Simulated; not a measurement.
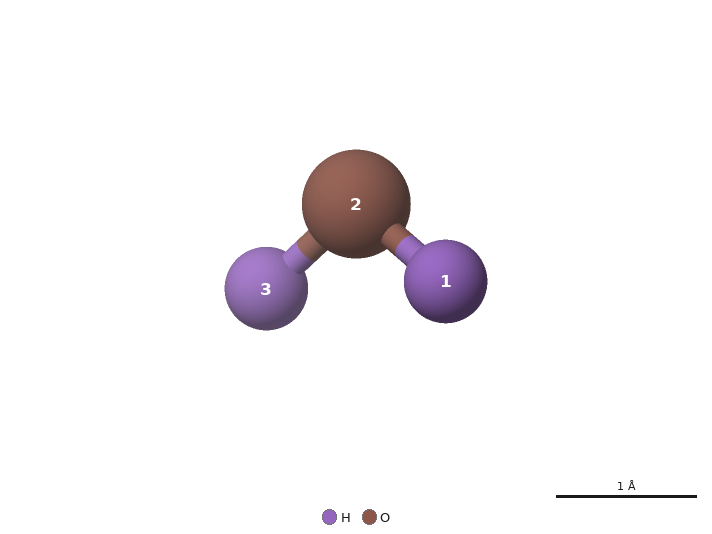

The geometry was computed by an optimisation with PBE0-D4/def2-TZVP.

Give the bond lengths.

```tsv
bond	length (Å)
H1–O2	0.960
O2–H3	0.960
```

Run time: the PBE0-D4/def2-TZVP relaxation behind this (3 atoms in its input) took 0.35 s on 4 threads of AMD EPYC 9R45. The host was shared, so the time is rough. The program was a development build.
